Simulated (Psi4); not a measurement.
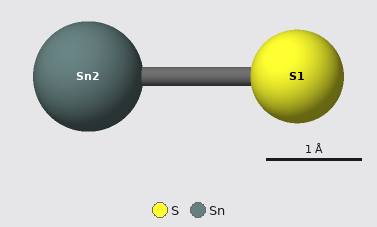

**Figure 1.** The input geometry (ball-and-stick view, seen on its broad side; atoms are numbered from 1 in the order of the input). Sticks mark near contacts. Bond lengths as drawn: S–Sn 2.21 Å.

**Field calculation of SnS**

The run: field calculation of SnS, SMILES [S][Sn]. Method and program: SCS-MP2/def2-TZVPP, RHF, core potentials def2, in an applied electric field (Psi4 1.11).

Log
```
Psi4 1.11 release

   => Loading Basis Set <=

    Name: DEF2-TZVPP
    Role: ORBITAL
    Keyword: BASIS

    !!!  WARNING: ECP capability is in beta. Please check occupations closely.  !!!

         ---------------------------------------------------------
                                   SCF
                              RHF Reference
                        1 Threads,   1525 MiB Core
         ---------------------------------------------------------

  ==> Geometry <==

    Molecular point group: c1
    Full point group: C_inf_v

    Geometry (in Angstrom), charge = 0, multiplicity = 1:

       Center              X                  Y                   Z               Mass
    ------------   -----------------  -----------------  -----------------  -----------------
         S            0.000000000000     0.000000000000    -1.743989129739    31.972071174400
         SN           0.000000000000     0.000000000000     0.465036870261   119.902201630000

  Running in c1 symmetry.

  Rotational constants: A = ************  B =      0.13686  C =      0.13686 [cm^-1]
  Rotational constants: A = ************  B =   4103.00293  C =   4103.00293 [MHz]
  Nuclear repulsion =   84.322401889267027

  Charge       = 0
  Multiplicity = 1
  Electrons    = 38
  Nalpha       = 19
  Nbeta        = 19

  ==> Algorithm <==

  SCF Algorithm Type is PK.
  DIIS enabled.
  MOM disabled.
  Fractional occupation disabled.
  Guess Type is SAD.
  Energy threshold   = 1.00e-08
  Density threshold  = 1.00e-08
  Integral threshold = 1.00e-12

  ==> Primary Basis <==

  Basis Set: DEF2-TZVPP
    Blend: DEF2-TZVPP
    Number of shells: 30
    Number of basis functions: 92
    Number of Cartesian functions: 107
    Spherical Harmonics?: true
    Max angular momentum: 3

  Core potential: DEF2-TZVPP
    Number of shells: 4
    Number of ECP primitives: 18
    Number of ECP core electrons: 28
    Max angular momentum: 3

  ==> Integral Setup <==

  Using in-core PK algorithm.
   Calculation information:
      Number of atoms:                   2
      Number of AO shells:              30
      Number of primitives:             56
      Number of atomic orbitals:       107
      Number of basis functions:        92

      Integral cutoff                 1.00e-12
      Number of threads:                 1

  Performing in-core PK
  Using 18305562 doubles for integral storage.
  We computed 100296 shell quartets total.
  Whereas there are 108345 unique shell quartets.

  ==> DiskJK: Disk-Based J/K Matrices <==

    J tasked:                  Yes
    K tasked:                  Yes
    wK tasked:                  No
    Memory [MiB]:             1144
    Schwarz Cutoff:          1E-12

  Perturbing V by 0.010000 mu(y).
  Minimum eigenvalue in the overlap matrix is 3.8933756279E-03.
  Reciprocal condition number of the overlap matrix is 9.6758464808E-04.
    Using symmetric orthogonalization.

  ==> Pre-Iterations <==

  SCF Guess: Superposition of Atomic Densities via on-the-fly atomic UHF (no occupation information).

 WARNING: Atomic UHF is not converging! Try casting from a smaller basis or call Rob at CCMST.
   -------------------------
    Irrep   Nso     Nmo
   -------------------------
     A         92      92
   -------------------------
    Total      92      92
   -------------------------

  ==> Iterations <==

                        Total Energy        Delta E     RMS |[F,P]|

   @RHF iter SAD:  -609.34801989893072   -6.09348e+02   0.00000e+00
   @RHF iter   1:  -610.81591142209379   -1.46789e+00   5.47029e-03 ADIIS/DIIS
   @RHF iter   2:  -610.89518798691927   -7.92766e-02   3.41717e-03 ADIIS/DIIS
   @RHF iter   3:  -610.93796634300213   -4.27784e-02   5.64414e-04 ADIIS/DIIS
   @RHF iter   4:  -610.93944285074417   -1.47651e-03   1.64248e-04 ADIIS/DIIS
   @RHF iter   5:  -610.93965233230244   -2.09482e-04   3.93747e-05 DIIS
   @RHF iter   6:  -610.93966509962195   -1.27673e-05   8.03880e-06 DIIS
   @RHF iter   7:  -610.93966594791107   -8.48289e-07   3.35819e-06 DIIS
   @RHF iter   8:  -610.93966612608722   -1.78176e-07   1.31918e-06 DIIS
   @RHF iter   9:  -610.93966618112222   -5.50350e-08   6.53473e-07 DIIS
   @RHF iter  10:  -610.93966619991841   -1.87962e-08   2.04065e-07 DIIS
   @RHF iter  11:  -610.93966620157801   -1.65960e-09   8.42532e-08 DIIS
   @RHF iter  12:  -610.93966620177969   -2.01680e-10   3.97921e-08 DIIS
   @RHF iter  13:  -610.93966620183608   -5.63887e-11   1.44990e-08 DIIS
   @RHF iter  14:  -610.93966620184551   -9.43601e-12   5.41099e-09 DIIS
  Energy and wave function converged.

  ==> Post-Iterations <==

    Orbital Energies [Eh]
    ---------------------

    Doubly Occupied:

       1A    -91.917083     2A     -8.921069     3A     -6.601473
       4A     -6.600683     5A     -6.600681     6A     -5.893038
       7A     -4.082905     8A     -4.082883     9A     -4.073179
      10A     -1.350985    11A     -1.350985    12A     -1.344223
      13A     -1.340911    14A     -1.340872    15A     -0.881814
      16A     -0.543518    17A     -0.355935    18A     -0.349700
      19A     -0.348767

    Virtual:

      20A      0.002110    21A      0.002348    22A      0.096591
      23A      0.169313    24A      0.170930    25A      0.232304
      26A      0.270907    27A      0.270936    28A      0.278579
      29A      0.315521    30A      0.328492    31A      0.329210
      32A      0.472494    33A      0.473182    34A      0.530200
      35A      0.579811    36A      0.579811    37A      0.659836
      38A      0.670915    39A      0.671035    40A      0.870759
      41A      0.870887    42A      0.893893    43A      0.893893
      44A      0.942919    45A      0.942919    46A      0.959005
      47A      1.075674    48A      1.154797    49A      1.154890
      50A      1.167033    51A      1.319622    52A      1.319622
      53A      1.333489    54A      1.333589    55A      1.550960
      56A      1.808229    57A      1.808229    58A      1.868678
      59A      1.868685    60A      1.936118    61A      1.984163
      62A      1.984163    63A      2.023854    64A      2.023854
      65A      2.152280    66A      2.160376    67A      2.160466
      68A      2.354277    69A      2.354284    70A      2.530098
      71A      2.530098    72A      2.552793    73A      2.584869
      74A      2.584869    75A      2.676398    76A      2.676458
      77A      2.992081    78A      3.716192    79A      7.268230
      80A      7.268230    81A      7.345817    82A      7.345840
      83A      7.382561    84A      9.589180    85A      9.589194
      86A      9.876839    87A     19.105165    88A     36.726502
      89A     37.336220    90A     37.336237    91A     37.640152
      92A    113.990398

    Final Occupation by Irrep:
              A
    DOCC [    19 ]
    NA   [    19 ]
    NB   [    19 ]

  @RHF Final Energy:  -610.93966620184551

   => Energetics <=

    Nuclear Repulsion Energy =             84.3224018892670273
    One-Electron Energy =               -1094.5627319873960914
    Two-Electron Energy =                 399.3006638962836519
    Total Energy =                       -610.9396662018455118

Computation Completed

Properties will be evaluated at   0.000000,   0.000000,   0.000000 [a0]

Properties computed using the SCF density matrix

 Multipole Moments:

 ------------------------------------------------------------------------------------
     Multipole            Electronic (a.u.)      Nuclear  (a.u.)        Total (a.u.)
 ------------------------------------------------------------------------------------

 L = 1.  Multiply by 2.5417464519 to convert [e a0] to [Debye]
 Dipole X            :          0.0000001            0.0000000            0.0000001
 Dipole Y            :         -0.4320609            0.0000000           -0.4320609
 Dipole Z            :         35.0351092          -33.3971580            1.6379512
 Magnitude           :                                                    1.6939778

 ------------------------------------------------------------------------------------

	total time  =          4 seconds =       0.07 minutes
 MINTS: Wrapper to libmints.

   Calculation information:
      Number of threads:                 1
      Number of atoms:                   2
      Number of AO shells:              30
      Number of SO shells:              30
      Number of primitives:             56
      Number of atomic orbitals:       107
      Number of basis functions:        92

      Number of irreps:                  1
      Integral cutoff                 1.00e-12
      Number of functions per irrep: [  92 ]

 OEINTS: Overlap, kinetic, potential, dipole, and quadrupole integrals
         stored in file 35.

      Computing two-electron integrals...done
      Computed 1751799 non-zero two-electron integrals.
        Stored in file 33.

  Module OCC Options:
  ----------------------------------------------------------------------------
  ACTIVE                        => (empty)
  BASIS_RELATIVISTIC            => (empty)
  BENCH                         => (empty)
  CACHELEVEL                    => (empty)
  CCL_ENERGY                    => (empty)
  CC_MAXITER                    => (empty)
  CC_TYPE                       => (empty)
  CEPA_OS_SCALE                 => (empty)
  CEPA_SOS_SCALE                => (empty)
  CEPA_SS_SCALE                 => (empty)
  CEPA_TYPE                     => (empty)
  CI_TYPE                       => (empty)
  CUBEPROP_BASIS_FUNCTIONS      => (empty)
  CUBEPROP_FILEPATH             => (empty)
  CUBEPROP_ISOCONTOUR_THRESHOLD => (empty)
  CUBEPROP_ORBITALS             => (empty)
  CUBEPROP_TASKS                => (empty)
  CUBIC_BASIS_TOLERANCE         => (empty)
  CUBIC_BLOCK_MAX_POINTS        => (empty)
  CUBIC_GRID_OVERAGE            => (empty)
  CUBIC_GRID_SPACING            => (empty)
  CUTOFF                        => (empty)
  DDX                           => (empty)
  DEBUG                         => (empty)
  DERTYPE                       => (empty)
  DF_BASIS_CC                   => (empty)
  DIE_IF_NOT_CONVERGED          => (empty)
  DIIS_MAX_VECS                 => (empty)
  DIIS_MIN_VECS                 => (empty)
  DKH_ORDER                     => (empty)
  DOCC                          => (empty)
  DO_DIIS                       => (empty)
  DO_LEVEL_SHIFT                => (empty)
  DO_SCS                        => (empty)
  DO_SOS                        => (empty)
  E3_SCALE                      => (empty)
  EA_POLES                      => (empty)
  EKT_EA                        => (empty)
  EKT_IP                        => (empty)
  EP_EA_POLES                   => (empty)
  EP_IP_POLES                   => (empty)
  EP_MAXITER                    => (empty)
  EXTERNAL_POTENTIAL_SYMMETRY   => (empty)
  E_CONVERGENCE                 => 1e-06           !
  FREEZE_CORE                   => (empty)
  FREEZE_CORE_POLICY            => (empty)
  FROZEN_DOCC                   => (empty)
  FROZEN_UOCC                   => (empty)
  INTEGRAL_PACKAGE              => (empty)
  IP_POLES                      => (empty)
  LEVEL_SHIFT                   => (empty)
  LITERAL_CFOUR                 => (empty)
  LS_THC_BASIS_TOLERANCE        => (empty)
  LS_THC_DF                     => (empty)
  LS_THC_PRUNING_SCHEME         => (empty)
  LS_THC_RADIAL_POINTS          => (empty)
  LS_THC_SPHERICAL_POINTS       => (empty)
  LS_THC_S_EPSILON              => (empty)
  LS_THC_WEIGHTS_TOLERANCE      => (empty)
  MAT_NUM_COLUMN_PRINT          => (empty)
  MAX_MOGRAD_CONVERGENCE        => (empty)
  MAX_RADIAL_MOMENT             => (empty)
  MBIS_D_CONVERGENCE            => (empty)
  MBIS_MAXITER                  => (empty)
  MBIS_PRUNING_SCHEME           => (empty)
  MBIS_RADIAL_POINTS            => (empty)
  MBIS_SPHERICAL_POINTS         => (empty)
  MOGRAD_DAMPING                => (empty)
  MOLDEN_WITH_VIRTUAL           => (empty)
  MO_MAXITER                    => (empty)
  MO_READ                       => (empty)
  MO_STEP_MAX                   => (empty)
  MO_WRITE                      => (empty)
  MP2_OS_SCALE                  => (empty)
  MP2_SOS_SCALE                 => (empty)
  MP2_SOS_SCALE2                => (empty)
  MP2_SS_SCALE                  => (empty)
  MP2_TYPE                      => DF              !
  MP_TYPE                       => (empty)
  NAT_ORBS                      => (empty)
  NUM_FROZEN_DOCC               => 9               !
  NUM_FROZEN_UOCC               => (empty)
  NUM_GPUS                      => (empty)
  OCC_ORBS_PRINT                => (empty)
  OEPROP                        => (empty)
  OPT_METHOD                    => (empty)
  ORBITAL_OPTIMIZER_PACKAGE     => (empty)
  ORB_OPT                       => FALSE           !
  ORB_RESP_SOLVER               => (empty)
  ORTH_TYPE                     => (empty)
  OS_SCALE                      => (empty)
  PARENT_SYMMETRY               => (empty)
  PCG_BETA_TYPE                 => (empty)
  PCG_CONVERGENCE               => (empty)
  PCG_MAXITER                   => (empty)
  PCM                           => (empty)
  PE                            => (empty)
  PRINT                         => (empty)
  PRINT_NOONS                   => (empty)
  PROPERTIES                    => (empty)
  PROPERTIES_ORIGIN             => (empty)
  PUREAM                        => (empty)
  QC_MODULE                     => (empty)
  RAS1                          => (empty)
  RAS2                          => (empty)
  RAS3                          => (empty)
  RAS4                          => (empty)
  RELATIVISTIC                  => (empty)
  RELAXED                       => (empty)
  REMP_A                        => (empty)
  RESTRICTED_DOCC               => (empty)
  RESTRICTED_UOCC               => (empty)
  RMS_MOGRAD_CONVERGENCE        => (empty)
  R_CONVERGENCE                 => (empty)
  SCF_TYPE                      => PK              !
  SCREENING                     => SCHWARZ         !
  SCS_TYPE                      => (empty)
  SOCC                          => (empty)
  SOS_TYPE                      => (empty)
  SPIN_SCALE_TYPE               => SCS             !
  SS_SCALE                      => (empty)
  SYMMETRIZE                    => (empty)
  TPDM_ABCD_TYPE                => (empty)
  WFN                           => (empty)
  WFN_TYPE                      => OMP2            !
  WRITER_FILE_LABEL             => (empty)
  ZORA_BASIS_TOLERANCE          => (empty)
  ZORA_NR_DEBUG                 => (empty)
  ZORA_PRUNING_SCHEME           => (empty)
  ZORA_RADIAL_POINTS            => (empty)
  ZORA_SPHERICAL_POINTS         => (empty)

 ==============================================================================
 ==============================================================================
 ==============================================================================

                             MP2

 ==============================================================================
 ==============================================================================
 ==============================================================================

	MO spaces per irreps...

	IRREP   FC    OCC   VIR  FV
	==============================
	   A     9    10    73    0
	==============================

	Memory is   1600 MB
	Cost of iabc is     56 MB
	Cost of abcd is    216 MB
	Switching to the incore algorithm for iabc..
	Switching to the incore algorithm for abcd..

	Computing MP2 energy using SCF MOs (Canonical MP2)...
	==============================================================================
	Nuclear Repulsion Energy (a.u.)    :    84.32240188926703
	SCF Energy (a.u.)                  :  -610.93966620184551
	REF Energy (a.u.)                  :  -610.93966620184551
	Alpha-Alpha Contribution (a.u.)    :    -0.07465808139418
	Alpha-Beta Contribution (a.u.)     :    -0.32225212433242
	Beta-Beta Contribution (a.u.)      :    -0.07465808139418
	Scaled_SS Correlation Energy (a.u.):    -0.04977205426278
	Scaled_OS Correlation Energy (a.u.):    -0.38670254919890
	SCS-MP2 Total Energy (a.u.)        :  -611.37614080530727
	SOS-MP2 Total Energy (a.u.)        :  -611.35859396347769
	SCSN-MP2 Total Energy (a.u.)       :  -611.20246264835305
	SCS-MP2-VDW Total Energy (a.u.)    :  -611.42680700238509
	SOS-PI-MP2 Total Energy (a.u.)     :  -611.39081917591091
	MP2 Correlation Energy (a.u.)      :    -0.47156828712077
	MP2 Total Energy (a.u.)            :  -611.41123448896633
	==============================================================================

	total time  =          1 seconds =       0.02 minutes

    Psi4 run time: 0:00:05.98
```

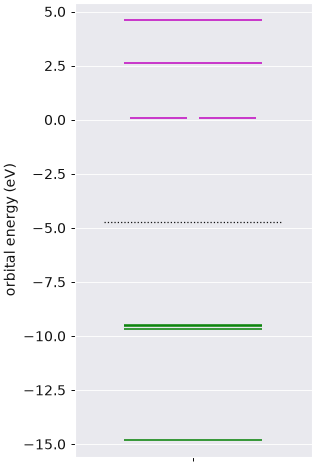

**Figure 2.** Orbital energies near the frontier (SCF reference); the dotted line parts filled from empty levels, and levels within 0.02 eV of each other stand side by side. Highest filled −9.49 eV, lowest empty 0.06 eV, 9.55 eV apart.

The run was set up as follows.

Input (input.in)
```
memory 1.6 GB

molecule {
  0 1
  S
  Sn 1 r2

  r2 = 2.209026
  symmetry c1
  no_reorient
  no_com
}

set globals {
  basis           def2-TZVPP
  scf_type        pk
  num_frozen_docc 9
  mp2_type        df
  perturb_h       true
  perturb_with    dipole
  perturb_dipole  [0.0, 0.01, 0.0]
  screening       schwarz
}

energy("scs-mp2")
```

Launched with:
```bash
psi4 -i input.in -o input.out -n 1
```

Key numbers

| quantity | value |
| --- | --- |
| outcome | converged |
| total energy | −611.376141 hartree |
| SCF energy | −610.939666 hartree |
| MP2 energy | −611.411234 hartree |
| correlation energy | −0.436475 hartree |
| basis functions | 92 |
| HOMO of the SCF reference | −9.49 eV |
| LUMO of the SCF reference | 0.06 eV |
| hardware | 1 thread of Intel Xeon @ 2.50GHz (Skylake/Cascade Lake), 192 GiB of memory available, shared host |
| wall time | 7.5 s |
| peak memory | 0.5 GiB |

Settings chosen away from the usual ones: screening set to schwarz.
